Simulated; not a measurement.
# InS monolayer under uniaxial strain along the armchair direction, normal to a, with the width clamped, part 2 of 3

Aim: how do the optical modes of InS monolayer shift and split under this strain?

DFT PBEsol, scalar-relativistic, plane waves, PAW; PAW set soft_1.

So far: Starting point; Relaxation.

## (3) Tight relaxation

Phonons need small forces and stress, so the relaxation is finished with tight tolerances on 9×9×1 k points.

File input.yaml:

```yaml
crystal:
  lattice:
    - [3.844339704, 0.0, 0.0]
    - [-1.922169852, 3.3292958445, 0.0]
    - [0.0, 0.0, 33.7]
  atoms:
    - { symbol: In, position: [0.3333333333, 0.6666666667, 0.3676168625] }
    - { symbol: In, position: [0.3333333333, 0.6666666667, 0.2852021286] }
    - { symbol: S, position: [0.6666666667, 0.3333333333, 0.4028575904] }
    - { symbol: S, position: [0.6666666667, 0.3333333333, 0.2499614007] }
  periodic: [true, true, false]
kpoints:
  mp_grid: { grid: [9, 9, 1] }
hamiltonian:
  xc: pbesol
  pseudopotentials: { kind: paw, paw: { folder: soft_1 }, xc_functional: pbe }
scf:
  occupations: { method: fixed }
output:
  forces: true
  stress: true
  eigenvalues: true
  write_density: true
  write_potential: true
  elf: true
  volumetric_format: npy
relax:
  adjacent_minimum: "off"
  f_tol: 0.001
  max_steps: 60
  cell: { stress_2d_tol: 0.002 }
```

Command:

```bash
dft run input.yaml --threads 4 --pin off --max-ram 16384MiB --backend cpu --events-out ev --progress --plain --runs-dir out
```

Numbers of over 12 decimals in the logs are rounded to 6 here.

Output:

```text
[...]
Crystal: 4 atoms, lattice volume = 431.324 Å³
Basis set: ecut = 420 eV, 8381 PW (Γ), exchange–correlation on 54×54×480 points (8 copies of the dense FFT grid, shifted against one another)
Bands: 23, of which v1, the nominal top of the filled ones, is band 19 counted from 1 (18 counted from 0)
Symmetry: 12 space group operations
[...]
k-points: 12 of 81 (time reversal used)
[...]
--- Relaxed structure (2 steps of the walk, 2 accepted, 1 SCFs on fresh bases) ---
[...]
cell:  # Å, volume = 431.2933 Å³
    - [3.844201, 0, 0]
    - [-1.922101, 3.329176, 0]
    - [0, 0, 33.7]
  atoms:
    - { symbol: In, position: [0.333333, 0.666667, 0.367619] }
    - { symbol: In, position: [0.333333, 0.666667, 0.285200] }
    - { symbol: S, position: [0.666667, 0.333333, 0.402863] }
    - { symbol: S, position: [0.666667, 0.333333, 0.249956] }
[key lines of the parts left out:]
SCF converged after 12 iterations
Free energy (F): -12822.803080 eV
Fermi energy:    -6.406681 eV
P = ½ c Tr σ = -0.0013 N/m
```

Elapsed: 13 s, on 4 threads of Arm Neoverse V1, shared host; peak memory 0.69 GiB; 49 s of CPU time.

Little changed from the start: no atom moved by 0.005 Å and no cell edge by 0.1 %.

Numbers from this step:

```yaml
gap_on_the_k_mesh: 1.886 eV
```

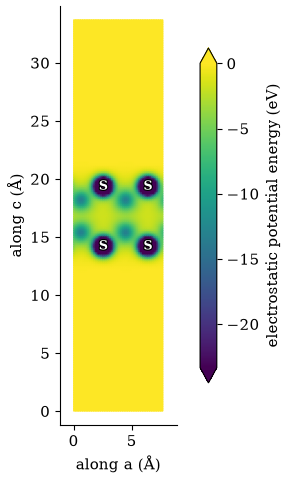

Electrostatic potential energy in the ac plane at fractional y = 0.333, with atoms of S within 0.2 Å of it. With pseudopotentials it is smooth inside the atoms' cores, unlike the true potential.

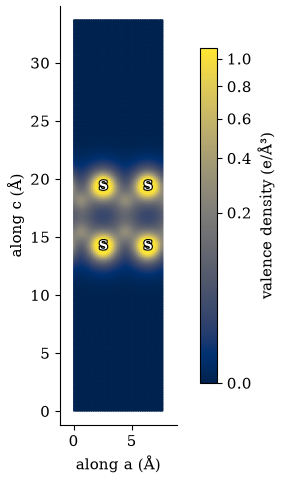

Valence density in the ac plane at fractional y = 0.333, with atoms of S within 0.2 Å of it. It is the smooth field of the valence electrons, not physical close to the nuclei. The colour scale is stretched toward low values.

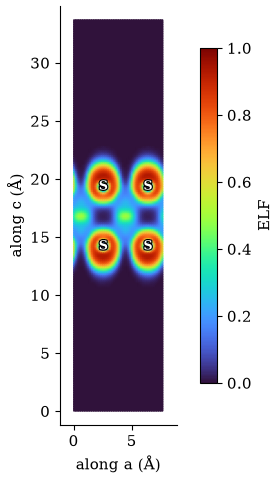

ELF in the ac plane at fractional y = 0.333, with atoms of S within 0.2 Å of it. It is the smooth field of the valence electrons, not physical close to the nuclei.

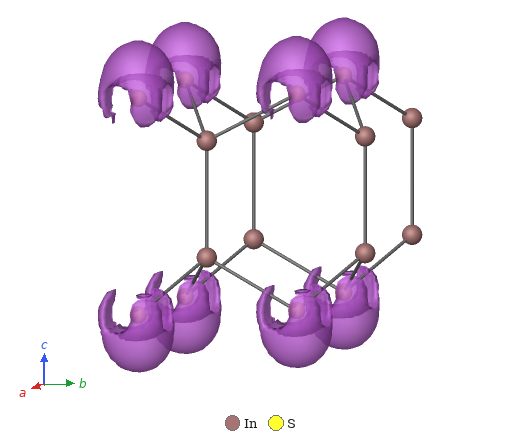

Surface of ELF = 0.85. 2×2×1 cells are drawn.

The largest force component left is 0.27 meV/Å, within the tolerances set.

## (4) Modes at rest

Phonons follow from the second derivative of the energy, found here by linear response.

The modes at rest are the reference of the series.

input.yaml, the sections that differ from step 3:

```yaml
crystal:
  lattice:
    - [3.844201171, 0.0, 0.0]
    - [-1.9221005855, 3.3291758713, 0.0]
    - [0.0, 0.0, 33.7]
  atoms:
    - { symbol: In, position: [0.3333333333, 0.6666666667, 0.36761857] }
    - { symbol: In, position: [0.3333333333, 0.6666666667, 0.2852004211] }
    - { symbol: S, position: [0.6666666667, 0.3333333333, 0.4028629419] }
    - { symbol: S, position: [0.6666666667, 0.3333333333, 0.2499560492] }
  periodic: [true, true, false]
output:
  eigenvalues: true
phonons:
  method: dfpt
# kpoints, hamiltonian, scf: as in step 3
# relax: removed
```

Output:

```text
Warning: crystal.symmetry: narrowed to the stabiliser of the run's FFT grids — unitary ops 12 → 6. A phonons.method: dfpt run fills in the rows of the dynamical matrix that it does not solve by its symmetry operations, which is exact only for operations that map its FFT grids onto themselves: filled in by any other, the frequencies could depend on the order in which like atoms are typed, or, by more than the grids' own error, on where the crystal sits among the grids' points. Excluded: 6 operations. The run can therefore solve more perturbations, solve them on more k-points, or both, and cost more. [rest of the remark cut]
[...]
Crystal: 4 atoms, lattice volume = 431.293 Å³
Basis set: ecut = 420 eV, 8381 PW (Γ), exchange–correlation on 54×54×480 points (8 copies of the dense FFT grid, shifted against one another)
Bands: 23, of which v1, the nominal top of the filled ones, is band 19 counted from 1 (18 counted from 0)
Symmetry: 12 space group operations
k-points: 25 of 81 (irreducible under 2 space group operations, time reversal used)
[...]
SCF iter   1: F=—  HF=-12823.541380 eV  |F-HF|=—  |Δ(HF+E_count)|=         —  Δρ=1.78e-2  dr2=2.71e0  ethr=3.10e-3  ⟨swp⟩=7.3  Hψ=3290  notcnv=0  defer=49
[...]
SCF iter  11: F=-12822.803080 eV  HF=-12822.803080 eV  |F-HF|=2.36e-11  |Δ(HF+E_count)|=  1.13e-10  Δρ=3.21e-8  dr2=1.14e-11  ethr=1.00e-12  ⟨swp⟩=8.7  Hψ=3739  notcnv=0
SCF 1 converged in 11 iterations: F = -12822.803080 eV  dr2 = 1.14e-11
[...]
DFPT response loops at Γ: preconditioner auto → none (the input reference at scf.mixing.eps_inf says where Resta's filter doesn't serve); β = 0.50; Broyden in place of MSR1
SCF converged after 11 iterations
Free energy (F): -12822.803080 eV
[...]
Internal energy: -12822.803080 eV  (E = F + TS)
E sigma→0 (E₀):  -12822.803080 eV
Fermi energy:    -6.406681 eV
[...]
--- Band table (eV; the first three rows and the last of 25) ---
  k-point 0: bands = [... 15 lower, -7.1119, -7.0468, -7.0468, -6.5026, -4.5210, -3.1509, -0.7771, -0.7771]
  k-point 1: bands = [... 15 lower, -7.6284, -7.2575, -7.1764, -6.4356, -3.9979, -2.5915, -1.4603, -0.6609]
  k-point 2: bands = [... 15 lower, -8.2565, -7.5939, -7.4777, -6.4237, -3.3882, -2.9185, -1.3077, -1.1094]
  k-point 24: bands = [... 15 lower, -8.8555, -8.6506, -8.0438, -6.7602, -3.2104, -2.9077, -1.9341, -0.8777]
--- Phonons (Γ-DFPT): 8 representative perturbations + reference, on 25 of 81 k-points (Σ response iterations 32) ---
  ASR residual: 3.089e-5 → 0.000e0 eV/Å²; symmetrization residual: 2.311e-5 eV/Å²
  The last average, over the group as it would stand without the narrowing to the FFT grids, took up to 2.827e-6 eV/Å² of the zone centre's force constants
  ASR residual per site (eV/Å²): 2.90e-5 3.09e-5 2.30e-5 2.41e-5
  Γ frequencies (cm⁻¹): 0.00 0.00 0.00 42.25 42.25 134.84 249.98 249.98 252.10 252.10 281.68 289.72
  non-analytic LO–TO correction: not included (Born effective charges unavailable; polar crystals: no LO–TO splitting at Γ)
```

It took 70 s on 4 threads; peak memory 1.4 GiB.

Reading the cycles: dr2 is the Hartree energy of the density residual (eV), the measure of convergence; HF is the Harris–Foulkes estimate of the energy, which meets the free energy F at convergence.

Numbers from this step:

```
sum-rule residual before enforcement                    : 3.09e-5 eV/Å²
point group                                             : -6m2
highest optical mode at the zone centre (no LO-TO term) : 289.7 cm⁻¹
lowest optical zone-centre mode                         : 42.25 cm⁻¹
```

Without the LO-TO term. Patterns of degenerate modes are one choice out of their space. Modes at Γ, with each element's share of the kinetic energy:

```
mode  frequency (cm⁻¹)  symmetry  In %  S %
   1               0.0  acoustic    78   22
   2               0.0  acoustic    78   22
   3               0.0  acoustic    78   22
   4              42.2       E''    81   19
   5              42.2       E''    81   19
   6             134.8       A1'    67   33
   7             250.0       E''    19   81
   8             250.0       E''    19   81
   9             252.1        E'    22   78
  10             252.1        E'    22   78
  11             281.7      A2''    22   78
  12             289.7       A1'    33   67
```

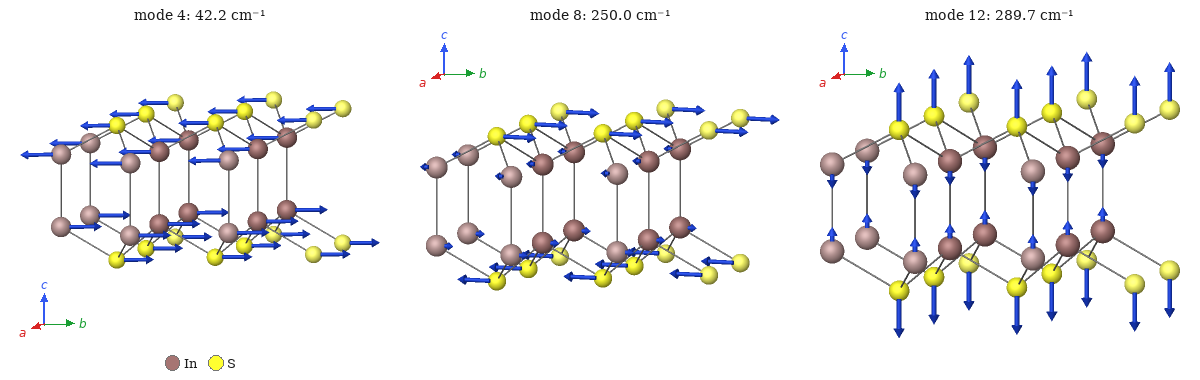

Displacement patterns of modes 4, 8 and 12 at Γ; arrows are exaggerated. 2×2×1 cells are drawn. Some periodic images of atoms are drawn too.

Before it was imposed, the acoustic sum rule was missed by 3.1e-5 eV/Å². Small misses are needed for a sound result but don't prove that mesh and cutoff are converged. The lowest optical mode is real, 42.2 cm⁻¹.

## (5) A member of the series: uniaxial strain of +5 % along the armchair direction, normal to a, with the width clamped

The cell takes a uniaxial strain of +5 % along the armchair direction, normal to a, with the width clamped. The cell is held, and the atoms relax in it.

input.yaml, the sections that differ from step 4:

```yaml
crystal:
  lattice:
    - [3.844201171, 0.0, 0.0]
    - [-1.9221005855, 3.4956346649, 0.0]
    - [0.0, 0.0, 33.7]
  atoms:
    - { symbol: In, position: [0.3355099893, 0.6710199787, 0.367682655] }
    - { symbol: In, position: [0.3355099893, 0.6710199787, 0.2851363361] }
    - { symbol: S, position: [0.6644900107, 0.3289800213, 0.4015694588] }
    - { symbol: S, position: [0.6644900107, 0.3289800213, 0.2512495323] }
  periodic: [true, true, false]
output:
  forces: true
  stress: true
  eigenvalues: true
relax:
  adjacent_minimum: "off"
  f_tol: 0.001
  max_steps: 60
# kpoints, hamiltonian, scf: as in step 4
# phonons: removed
```

Output:

```text
[...]
F+E_penalty+E_count = -12822.74508528 eV   max|allowed force component| = 3.363e-5 eV/Å
  cell:  # Å, volume = 452.8580 Å³
    - [3.844201171, 0.0, 0.0]
    - [-1.9221005855, 3.4956346649, 0.0]
    - [0.0, 0.0, 33.7]
  atoms:
    - { symbol: In, position: [0.335952, 0.671905, 0.367699] }
    - { symbol: In, position: [0.335952, 0.671905, 0.285120] }
    - { symbol: S, position: [0.664048, 0.328095, 0.401239] }
    - { symbol: S, position: [0.664048, 0.328095, 0.251580] }
[key lines of the parts left out:]
SCF converged after 4 iterations
Free energy (F): -12822.745085 eV
Fermi energy:    -6.230453 eV
P = ½ c Tr σ = -1.7730 N/m
```

Wall time 37 s (4 threads); peak memory 0.8 GiB; 2.3 min of CPU time.

Relaxation path:

```
step  energy less that of the first step (eV)  largest force component (eV/Å)
   1                                   0.0000                          0.0740
   2                                  -0.0007                          0.0452
   3                                  -0.0010                          0.0063
   4                                  -0.0010                          0.0018
   5                                  -0.0010                          0.0000
```

The run keeps the 4 symmetry operations that it works with, so distortions that break them were not tested.

The atoms that moved most (Å):

```
atom     dx      dy      dz  length
  S4  0.000  -0.003   0.011   0.012
  S3  0.000  -0.003  -0.011   0.012
```

The relaxed structure:

```xyz
4
Lattice="3.8442 0.0000 0.0000 -1.9221 3.4956 0.0000 0.0000 0.0000 33.7000" Properties=species:S:1:pos:R:3
In    0.0000    2.3487   12.3915
In    0.0000    2.3487    9.6085
S     1.9221    1.1469   13.5218
S     1.9221    1.1469    8.4782
```

This step gave:

```yaml
gap_on_the_k_mesh: 1.414 eV
area_per_atom: 3.359 Å²
```

The largest force component left is 0.034 meV/Å.

## (6) Modes of this member: uniaxial strain of +5 % along the armchair direction, normal to a, with the width clamped

The zone-centre modes follow for uniaxial strain of +5 % along the armchair direction, normal to a, with the width clamped.

input.yaml, the sections that differ from step 5:

```yaml
crystal:
  lattice:
    - [3.844201171, 0.0, 0.0]
    - [-1.9221005855, 3.4956346649, 0.0]
    - [0.0, 0.0, 33.7]
  atoms:
    - { symbol: In, position: [0.3359524954, 0.6719049907, 0.3676988355] }
    - { symbol: In, position: [0.3359524954, 0.6719049907, 0.2851201556] }
    - { symbol: S, position: [0.6640475046, 0.3280950093, 0.4012392233] }
    - { symbol: S, position: [0.6640475046, 0.3280950093, 0.2515797678] }
  periodic: [true, true, false]
output:
  eigenvalues: true
phonons:
  method: dfpt
# kpoints, hamiltonian, scf: as in step 5
# relax: removed
```

Output:

```text
[...]
Crystal: 4 atoms, lattice volume = 452.858 Å³
Basis set: ecut = 420 eV, 8929 PW (Γ), exchange–correlation on 54×54×480 points (8 copies of the dense FFT grid, shifted against one another)
Bands: 23, of which v1, the nominal top of the filled ones, is band 19 counted from 1 (18 counted from 0)
Symmetry: 4 space group operations
k-points: 25 of 81 (irreducible under 2 space group operations, time reversal used)
[...]
SCF iter   1: F=—  HF=-12823.506433 eV  |F-HF|=—  |Δ(HF+E_count)|=         —  Δρ=1.75e-2  dr2=2.77e0  ethr=3.10e-3  ⟨swp⟩=7.5  Hψ=3416  notcnv=0  defer=50
[...]
SCF iter  10: F=-12822.745085 eV  HF=-12822.745085 eV  |F-HF|=2.73e-11  |Δ(HF+E_count)|=  2.56e-10  Δρ=1.19e-7  dr2=7.36e-11  ethr=1.00e-12  ⟨swp⟩=20.3  Hψ=7456  notcnv=0
SCF 1 converged in 10 iterations: F = -12822.745085 eV  dr2 = 7.36e-11
[...]
SCF converged after 10 iterations
Free energy (F): -12822.745085 eV
[...]
Internal energy: -12822.745085 eV  (E = F + TS)
E sigma→0 (E₀):  -12822.745085 eV
Fermi energy:    -6.230453 eV
[...]
--- Band table (eV; the first three rows and the last of 25) ---
  k-point 0: bands = [... 15 lower, -7.3190, -7.1194, -7.0543, -6.3478, -4.8160, -3.4543, -1.2069, -0.9000]
  k-point 1: bands = [... 15 lower, -7.8125, -7.2417, -7.1618, -6.2773, -4.2573, -2.8792, -1.8064, -0.7649]
  k-point 2: bands = [... 15 lower, -8.1956, -7.5265, -7.4144, -6.3206, -3.5262, -2.9181, -1.6709, -1.1267]
  k-point 24: bands = [... 15 lower, -8.7484, -8.6966, -7.8755, -6.6517, -3.2609, -3.0741, -1.9446, -0.9647]
[...]
ASR residual: 4.470e-5 → 0.000e0 eV/Å²; symmetrization residual: 7.244e-6 eV/Å²
[...]
ASR residual per site (eV/Å²): 3.98e-5 3.69e-5 4.47e-5 4.43e-5
[...]
```

The job ended after 1.7 min (4 threads; peak memory 1.5 GiB; 6.2 min of CPU time).

Numbers from this step:

```yaml
sum_rule_residual_before_enforcement: 4.47e-5 eV/Å²
point_group: mm2
highest_optical_mode_at_the_zone_centre_no_lo_to_term: 274.1 cm⁻¹
lowest_optical_zone_centre_mode: 41.45 cm⁻¹
```

Without the LO-TO term. Patterns of degenerate modes are one choice out of their space. Modes at Γ, with each element's share of the kinetic energy:

```
mode  frequency (cm⁻¹)  symmetry  In %  S %
   1               0.0  acoustic    78   22
   2               0.0  acoustic    78   22
   3               0.0  acoustic    78   22
   4              41.5        A2    81   19
   5              42.9        B1    82   18
   6             133.2        A1    65   35
   7             237.4        B1    19   81
   8             239.8        A1    22   78
   9             242.8        A2    19   81
  10             244.8        B2    22   78
  11             265.6        B1    22   78
  12             274.1        A1    35   65
```

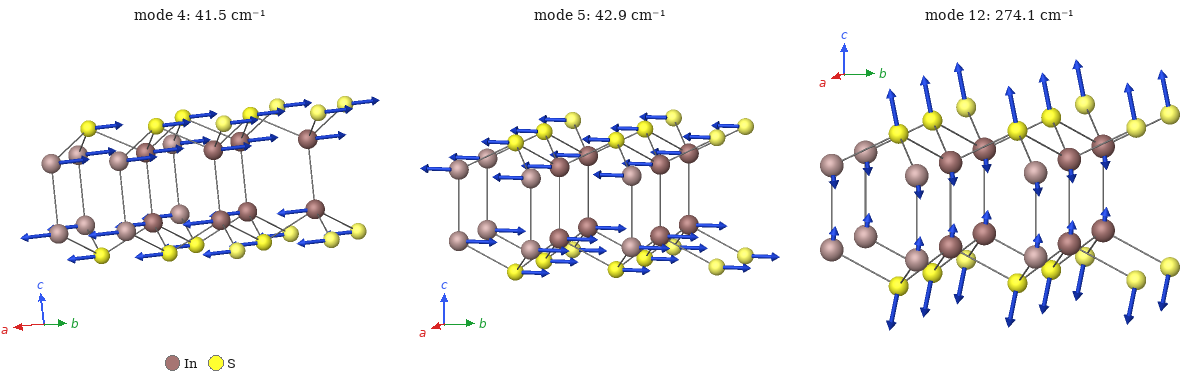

Displacement patterns of modes 4, 5 and 12 at Γ; arrows are exaggerated. 2×2×1 cells are drawn. Some periodic images of atoms are drawn too.

The lowest optical mode is real, 41.5 cm⁻¹, and the highest lies at 274.1 cm⁻¹.

For the highest optical mode at the zone centre (no LO-TO term), step 4 gave 290 cm⁻¹; this run, with strain 5 %, gives 274 cm⁻¹ (-5 %).

## (7) Relaxation of a member: uniaxial strain of -3 % along the armchair direction, normal to a, with the width clamped

The cell takes a uniaxial strain of -3 % along the armchair direction, normal to a, with the width clamped. The cell is held, and the atoms relax in it.

input.yaml, the sections that differ from step 6:

```yaml
crystal:
  lattice:
    - [3.844201171, 0.0, 0.0]
    - [-1.9221005855, 3.2293005952, 0.0]
    - [0.0, 0.0, 33.7]
  atoms:
    - { symbol: In, position: [0.3319992689, 0.6639985377, 0.3675847044] }
    - { symbol: In, position: [0.3319992689, 0.6639985377, 0.2852342867] }
    - { symbol: S, position: [0.6680007311, 0.3360014623, 0.4034908329] }
    - { symbol: S, position: [0.6680007311, 0.3360014623, 0.2493281582] }
  periodic: [true, true, false]
output:
  forces: true
  stress: true
  eigenvalues: true
relax:
  adjacent_minimum: "off"
  f_tol: 0.001
  max_steps: 60
# kpoints, hamiltonian, scf: as in step 6
# phonons: removed
```

Output:

```text
[...]
Crystal: 4 atoms, lattice volume = 418.355 Å³
Basis set: ecut = 420 eV, 8189 PW (Γ), exchange–correlation on 54×54×480 points (8 copies of the dense FFT grid, shifted against one another)
Bands: 23, of which v1, the nominal top of the filled ones, is band 19 counted from 1 (18 counted from 0)
Symmetry: 4 space group operations
[...]
F+E_penalty+E_count = -12822.77993294 eV   max|allowed force component| = 1.427e-4 eV/Å
  cell:  # Å, volume = 418.3545 Å³
    - [3.844201171, 0.0, 0.0]
    - [-1.9221005855, 3.2293005952, 0.0]
    - [0.0, 0.0, 33.7]
  atoms:
    - { symbol: In, position: [0.331266, 0.662532, 0.367568] }
    - { symbol: In, position: [0.331266, 0.662532, 0.285251] }
    - { symbol: S, position: [0.668734, 0.337468, 0.403801] }
    - { symbol: S, position: [0.668734, 0.337468, 0.249018] }
[key lines of the parts left out:]
SCF converged after 2 iterations
Free energy (F): -12822.779933 eV
Fermi energy:    -6.491007 eV
P = ½ c Tr σ = 1.3024 N/m
```

Wall time 28 s (4 threads); peak memory 0.78 GiB; 1.8 min of CPU time.

The steps of the relaxation:

```
step  energy less that of the first step (eV)  largest force component (eV/Å)
   1                                   0.0000                          0.0904
   2                                  -0.0014                          0.0380
   3                                  -0.0015                          0.0073
   4                                  -0.0016                          0.0001
   5                                  -0.0016                          0.0001
```

Forces are held to the 4 operations that the run works with; a distortion that breaks them can't arise in this run.

The atoms that moved most (Å):

```
atom     dx     dy      dz  length
  S4  0.000  0.005  -0.010   0.011
  S3  0.000  0.005   0.010   0.011
```

Numbers from this step:

```
gap on the k-mesh : 2.115 eV
area per atom     : 3.104 Å²
```

The largest force component left is 0.14 meV/Å.

(Continued in part 3 of 3.)

[Logs are printed without paths, hosts, clocks, repeated set-up lines and the standing remarks that a program may print on its own settings, such as how far it seeks lower states.]

[Hosts, paths, dates, database ids (printed as entryN), source tags and the programs' standing remarks are cut or masked in the printed files.]
